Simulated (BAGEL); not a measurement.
# PBE0/def2-SVPD (density fitting with qzvpp-jkfit) run of CH3FSSi (SMILES FC1[SiH2]S1)

What is the energy change on altering one bond length of CH3FSSi at PBE0/def2-SVPD (density fitting with qzvpp-jkfit)? 

The results are computed with BAGEL 1.2.2.

30 further runs of the same task are left out: 30 set aside as unsound or not needed.

## (1) The molecule

The species is CH3FSSi (7 atoms), meant as a singlet with charge 0. SMILES: `FC1[SiH2]S1`. Geometry: relaxed at PBE0-D4/def2-TZVP.

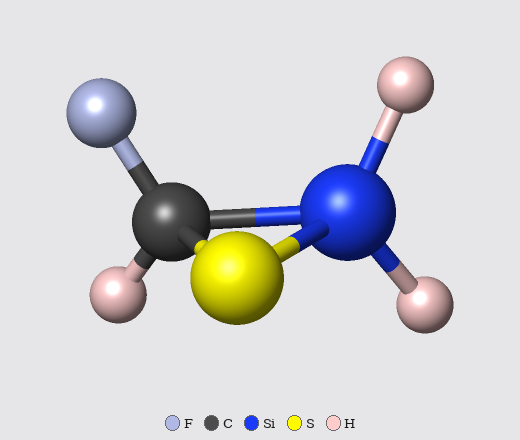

Viewed from a chosen angle; fluorine light blue, carbon dark grey, silicon blue, sulfur yellow, hydrogen pink.

## (2) The energy at PBE0/def2-SVPD (density fitting with qzvpp-jkfit)

Contents of job.json:

```json
{ "bagel": [

{
  "title": "molecule",
  "basis": "def2-svpd.json",
  "df_basis": "qzvpp-jkfit",
  "angstrom": true,
  "geometry": [
    { "atom": "F", "xyz": [      -1.909000,       0.103100,       0.435700 ] },
    { "atom": "C", "xyz": [      -0.813100,       0.144100,      -0.378100 ] },
    { "atom": "Si", "xyz": [       0.883100,      -0.025600,       0.355100 ] },
    { "atom": "S", "xyz": [      -0.085400,      -1.497300,      -0.777900 ] },
    { "atom": "H", "xyz": [      -1.031700,       0.735800,      -1.262900 ] },
    { "atom": "H", "xyz": [       0.977500,      -0.211900,       1.817300 ] },
    { "atom": "H", "xyz": [       2.039800,       0.683800,      -0.235000 ] }
  ]
},

{
  "title": "ks",
  "xc_func": "pbe0"
},

{
  "title": "print",
  "file": "orbitals.molden",
  "orbitals": true
}

]}
```

The basis set def2-SVPD is read from a file made from the Basis Set Exchange's data (not shown).

The run is started by

```console
$ BAGEL_NUM_THREADS=1 BAGEL job.json > job.out
```

What it wrote:

```text
* using 1 threads per process

  ===============================================================
  ===============================================================

  *** Geometry ***

  { "atom" : "F", "xyz" : [     -3.607487,      0.194831,      0.823354 ] },
  { "atom" : "C", "xyz" : [     -1.536536,      0.272310,     -0.714505 ] },
  { "atom" : "Si", "xyz" : [      1.668817,     -0.048377,      0.671042 ] },
  { "atom" : "S", "xyz" : [     -0.161383,     -2.829487,     -1.470018 ] },
  { "atom" : "H", "xyz" : [     -1.949630,      1.390460,     -2.386535 ] },
  { "atom" : "H", "xyz" : [      1.847207,     -0.400433,      3.434199 ] },
  { "atom" : "H", "xyz" : [      3.854663,      1.292195,     -0.444086 ] },

  Number of auxiliary basis functions:      462

  Since a DF basis is specified, we compute 2- and 3-index integrals:
    o Being stored without compression. Storage requirement is 0.051 GB

  Number of basis functions:      118
  Number of electrons      :       48

    * METHOD: MOLECULE                             0.25

  *** Kohn-Sham DFT ***

    * Removing 12733 points whose weight is below 1.00e-10
    * Grid points: 91609

  === Nuclear Repulsion ===
   213.4406715523

       - DIIS with orbital gradients will be used.

  === KS iteration (pbe0 / def2-svpd.json) ===
      0       -799.97777345          0.09682136           0.48
      1       -762.87238499          0.13112865           0.46
      2       -774.93058212          0.15954206           0.46
      3       -817.40314891          0.07212203           0.45
      4       -824.48655400          0.05101192           0.45
      5       -826.02754207          0.02859719           0.46
      6       -826.67015114          0.00753317           0.45
      7       -826.69342741          0.00493877           0.45
      8       -826.70636670          0.00167395           0.45
      9       -826.70832531          0.00038506           0.45
     10       -826.70843165          0.00007432           0.46
     11       -826.70843528          0.00001670           0.46
     12       -826.70843539          0.00001232           0.46
     13       -826.70843549          0.00000175           0.46
     14       -826.70843550          0.00000086           0.45
     15       -826.70843550          0.00000025           0.44
     16       -826.70843550          0.00000005           0.44
     17       -826.70843550          0.00000002           0.45
     18       -826.70843550          0.00000001           0.45
    * SCF iteration converged.

    * Permanent dipole moment:
           (   -0.720842,    -0.523302,     0.014420) a.u.

    * METHOD: KS                                   9.20

    * METHOD: PRINT                                0.03

  ===============================================================
```

Run time: 9.6 s. Hardware: 1 thread of Arm Neoverse V1, shared host; peak memory 0.5 GiB.

## (3) The distorted shape, same level

Contents of input.json:

```json
{ "bagel" : [

{
  "title" : "molecule",
  "basis" : "def2-svpd.json",
  "df_basis" : "qzvpp-jkfit",
  "angstrom" : "true",
  "geometry" : [
    { "atom" : "F", "xyz" : [   -2.022281,    0.326661,   -1.318951 ] },
    { "atom" : "C", "xyz" : [   -0.926381,    0.367661,   -2.132751 ] },
    { "atom" : "Si", "xyz" : [    0.769819,    0.197961,   -1.399551 ] },
    { "atom" : "S", "xyz" : [   -0.198681,   -1.273739,   -2.532551 ] },
    { "atom" : "H", "xyz" : [   -1.144981,    0.959361,   -3.017551 ] },
    { "atom" : "H", "xyz" : [    0.977500,   -0.211900,    1.817300 ] },
    { "atom" : "H", "xyz" : [    1.926519,    0.907361,   -1.989651 ] }
  ]
},
{ "title" : "ks", "xc_func" : "pbe0", "charge" : 0 },
{ "title" : "print", "file" : "orbitals.molden", "orbitals" : "true" }

]}
```

The basis set def2-SVPD is read from a file made from the Basis Set Exchange's data (not shown).

The run is started by

```console
$ BAGEL_NUM_THREADS=1 BAGEL input.json > input.out
```

What it wrote:

```text
* using 1 threads per process

  ===============================================================
  ===============================================================

  *** Geometry ***

  { "atom" : "F", "xyz" : [     -3.821557,      0.617300,     -2.492456 ] },
  { "atom" : "C", "xyz" : [     -1.750606,      0.694779,     -4.030315 ] },
  { "atom" : "Si", "xyz" : [      1.454747,      0.374092,     -2.644768 ] },
  { "atom" : "S", "xyz" : [     -0.375453,     -2.407018,     -4.785828 ] },
  { "atom" : "H", "xyz" : [     -2.163701,      1.812930,     -5.702345 ] },
  { "atom" : "H", "xyz" : [      1.847207,     -0.400433,      3.434199 ] },
  { "atom" : "H", "xyz" : [      3.640593,      1.714664,     -3.759895 ] },

  Number of auxiliary basis functions:      462

  Since a DF basis is specified, we compute 2- and 3-index integrals:
    o Being stored without compression. Storage requirement is 0.051 GB

  Number of basis functions:      118
  Number of electrons      :       48

    * METHOD: MOLECULE                             0.25

  *** Kohn-Sham DFT ***

    * Removing 11798 points whose weight is below 1.00e-10
    * Grid points: 92544

  === Nuclear Repulsion ===
   208.8776337487

       - DIIS with orbital gradients will be used.

  === KS iteration (pbe0 / def2-svpd.json) ===
      0       -800.35645431          0.09541043           0.49
      1       -763.26356277          0.12392807           0.45
      2       -794.41404239          0.14318740           0.43
      3       -817.15600567          0.07131498           0.45
      4       -822.32318874          0.06290442           0.46
      5       -825.58381649          0.02890733           0.45
      6       -826.28067140          0.01059272           0.45
      7       -826.16808065          0.01129148           0.45
      8       -826.53112582          0.00295109           0.45
      9       -826.51633845          0.00391667           0.46
     10       -826.53674438          0.00197947           0.47
     11       -826.53487816          0.00221821           0.47
     12       -826.53664404          0.00195953           0.47
     13       -826.54243821          0.00049821           0.47
     14       -826.54264855          0.00029688           0.46
     15       -826.54278460          0.00005655           0.46
     16       -826.54278706          0.00002040           0.46
     17       -826.54278748          0.00001377           0.46
     18       -826.54278760          0.00000291           0.46
     19       -826.54278760          0.00000189           0.47
     20       -826.54278760          0.00000124           0.46
     21       -826.54278760          0.00000029           0.46
     22       -826.54278760          0.00000036           0.47
     23       -826.54278760          0.00000010           0.46
     24       -826.54278760          0.00000009           0.46
     25       -826.54278760          0.00000002           0.46
     26       -826.54278760          0.00000002           0.46
     27       -826.54278760          0.00000001           0.48
    * SCF iteration converged.

    * Permanent dipole moment:
           (   -0.511802,    -0.479451,     0.932766) a.u.

    * METHOD: KS                                  13.49

    * METHOD: PRINT                                0.03

  ===============================================================
```

Run time: 14 s. Hardware: 1 thread of Arm Neoverse V1, shared host; peak memory 0.51 GiB.

## (4) Results

At PBE0/def2-SVPD (density fitting with qzvpp-jkfit):

| quantity | value |
| --- | --- |
| first shape: total energy | -826.70844 Eh |
| first shape: dipole moment | 2.26 D |
| first shape: HOMO energy | -7.60 eV |
| first shape: LUMO energy | -0.80 eV |
| first shape: HOMO–LUMO gap | 6.79 eV |
| distorted shape: total energy | -826.54279 Eh |
| distorted shape: dipole moment | 2.97 D |
| distorted shape: HOMO energy | -6.79 eV |
| distorted shape: LUMO energy | -4.27 eV |
| distorted shape: HOMO–LUMO gap | 2.52 eV |
| energy change with the Si3–H6 bond stretched from 1.477 to 3.249 Å | 4.508 eV |

In words: One bond (distorted shape) is far stretched, which a spin-restricted single reference describes badly; a broken-symmetry solution may lie lower. With the Si3–H6 bond stretched from 1.477 to 3.249 Å the energy rises by 4.51 eV (104 kcal/mol). The first shape isn't relaxed at this level, so the change isn't measured from a minimum. A restricted reference can't describe the breaking bond well at this length.
